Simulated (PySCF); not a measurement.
## NMR shielding calculation of C3H7Al

C3H7Al, SMILES C=[C](C)[AlH2], computed with GIAO PBE0/pcSseg-1 NMR shielding, non-relativistic, gas phase (PySCF 2.14.0).

The geometry comes from this level: GFN2-xTB, MD frame at 250 fs, 300 K. It belongs to a series of runs on one base structure; here: MD frame at 250 fs, 300 K. Figures and captions count atoms from 1; the log counts them from 0 in places.

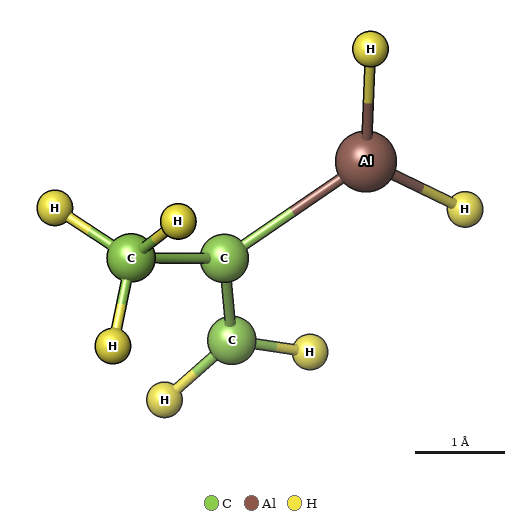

**Figure 1.** The input geometry (ball-and-stick view, seen at a tilt). Sticks mark near contacts. Bond lengths as drawn: Al–C 1.95 Å, Al–H 1.60 to 1.61 Å, C–C 1.30 to 1.47 Å and C–H 1.05 to 1.08 Å.

Input file
```
{"job": {"kind": "nmr", "xc": "PBE0", "basis": "pcSseg-1", "pop": false}, "charge": 0, "multiplicity": 1}
C     -0.851800     0.095900     1.161300
C     -0.409300    -0.565100     0.131900
C     -1.277900    -0.939900    -0.993200
Al     1.537600    -0.635300     0.093800
H     -1.865200     0.200700     1.514000
H     -0.185200     0.561000     1.876100
H     -1.712800    -1.899600    -0.965800
H     -1.978600    -0.169900    -1.107100
H     -0.585400    -0.859200    -1.812400
H      2.177200     0.224600     1.294600
H      2.280800    -1.504400    -1.022600
```

The first line tells a small driver script what to run in PySCF; the rest is the geometry in Å.

Machine: 1 CPU thread, shared host.

Run as:
```bash
OMP_NUM_THREADS=1 python <driver script> task.json out
```

What the program printed
```
coarse grid: 9224 points
cycle   1  E = -360.5352148526  dE =  2.772e-01  |g| = 4.117e-01  |ddm| = 2.895e+00
cycle   2  E = -360.5147962735  dE =  2.042e-02  |g| = 4.949e-01  |ddm| = 8.234e-01
cycle   3  E = -360.5826219378  dE = -6.783e-02  |g| = 4.858e-02  |ddm| = 5.132e-01
cycle   4  E = -360.5830512980  dE = -4.294e-04  |g| = 2.830e-02  |ddm| = 6.220e-02
cycle   5  E = -360.5832373067  dE = -1.860e-04  |g| = 7.401e-03  |ddm| = 2.749e-02
cycle   6  E = -360.5832511984  dE = -1.389e-05  |g| = 2.056e-03  |ddm| = 8.498e-03
cycle   7  E = -360.5832522614  dE = -1.063e-06  |g| = 2.237e-04  |ddm| = 1.980e-03
final grid: 83120 points
cycle   8  E = -360.6065554322  dE = -1.721e-05  |g| = 6.012e-03  |ddm| = 2.010e-02
cycle   9  E = -360.6065518537  dE =  3.578e-06  |g| = 6.983e-03  |ddm| = 1.126e-02
cycle  10  E = -360.6065649923  dE = -1.314e-05  |g| = 6.480e-04  |ddm| = 6.410e-03
cycle  11  E = -360.6065650792  dE = -8.695e-08  |g| = 1.957e-04  |ddm| = 5.785e-04
cycle  12  E = -360.6065650886  dE = -9.413e-09  |g| = 5.615e-05  |ddm| = 2.333e-04
cycle  13  E = -360.6065650894  dE = -7.733e-10  |g| = 1.413e-05  |ddm| = 6.509e-05
```

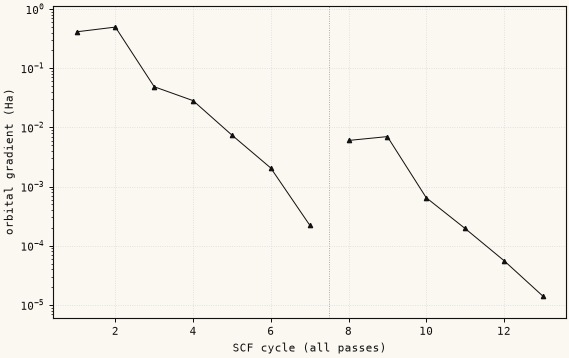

**Figure 2.** Convergence of the self-consistent field: orbital gradient against the SCF cycle. The dotted line marks the change from a coarse to the final integration grid. The first 7 cycles use a coarse grid, the final grid takes over at cycle 8, and the field converges after 13 cycles in all.

```
converged SCF energy = -360.6065650894

GIAO shielding tensors (ppm)
atom      isotropic    diamagn.    paramagn.     s11        s22        s33       span
  0 C       41.961     253.835    -211.874    -70.095     44.932    151.046    221.141
  1 C       24.895     259.737    -234.841    -84.961    -29.276    188.922    273.884
  2 C      170.665     247.918     -77.253    154.634    167.469    189.893     35.258
  3 Al     292.383     796.515    -504.132    249.339    283.467    344.342     95.003
  4 H       25.088      31.030      -5.941     22.746     25.186     27.333      4.587
  5 H       25.623      32.079      -6.456     23.604     24.291     28.973      5.370
  6 H       30.462      29.256       1.207     27.472     27.786     36.130      8.658
  7 H       30.722      30.891      -0.169     26.341     30.107     35.719      9.378
  8 H       29.491      30.642      -1.151     24.443     29.850     34.180      9.737
  9 H       26.106      29.305      -3.199     24.254     24.681     29.383      5.129
 10 H       25.687      28.745      -3.058     23.699     24.071     29.292      5.593
```

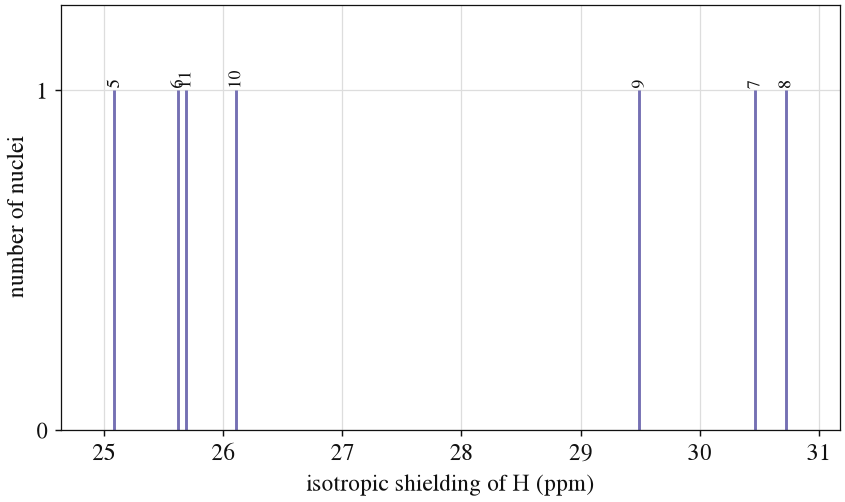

**Figure 3.** Isotropic shieldings of the hydrogen nuclei in this fixed geometry, labelled by atom number; shielding grows to the right, so chemical shift grows to the left. The least shielded is H5 (25.1 ppm), the most shielded H8 (30.7 ppm).

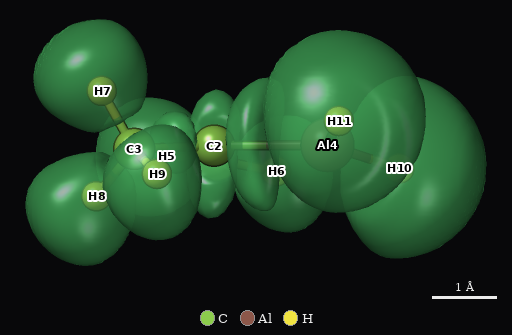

**Figure 4.** Isosurface of the ELF at 0.8 (green), seen from the side. Core shells and regions of very low density are left out. The ELF exceeds this value in one region between bonded Al–C atoms (shared pairs), two regions between bonded C–C atoms (shared pairs) and seven regions around hydrogen nuclei. Values along the shortest contacts: C–C (1.30 Å): the ELF peaks at about 0.90 between the atoms; a multiple bond by its length, whose ELF region spreads away from the axis.

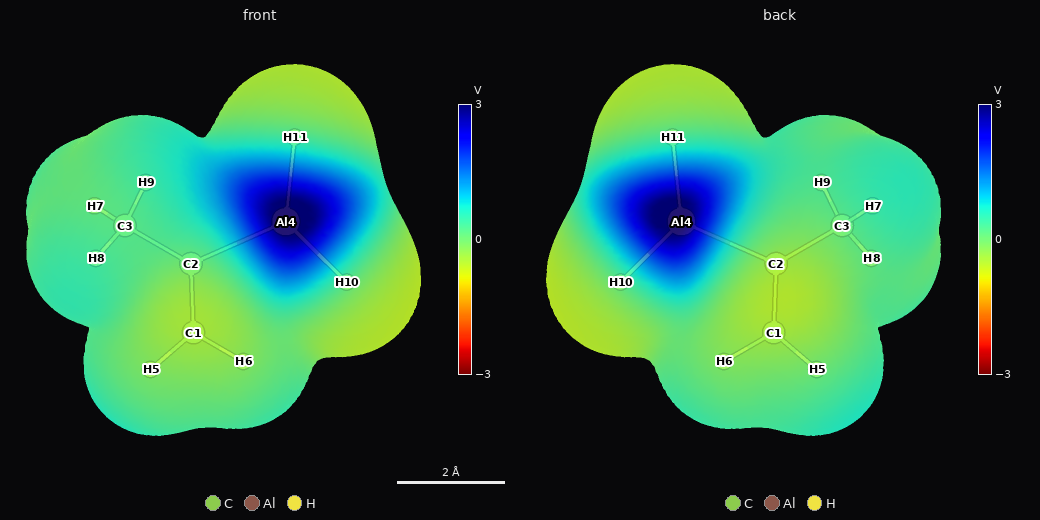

**Figure 5.** The molecular electrostatic potential painted on the density surface at 0.002 e/bohr³, seen face on and from behind; red is negative and blue positive. A positive charge is drawn to the negative regions and a negative charge to the positive ones. Its dipole moment is 0.62 D.

Results in brief

| quantity | value |
| --- | --- |
| outcome | converged |
| total energy | −360.606565 hartree |
| HOMO | −7.37 eV |
| LUMO | −1.54 eV |
| dipole moment | 0.62 D |
| isotropic shielding, C | 24.9 to 170.7 ppm |
| isotropic shielding, Al | 292.4 ppm |
| isotropic shielding, H | 25.1 to 30.7 ppm |
| wall time | 25 s |
| peak memory | 0.51 GiB |

Hardware: one thread of Intel Xeon at 2.5 GHz. The machine was shared with other jobs.
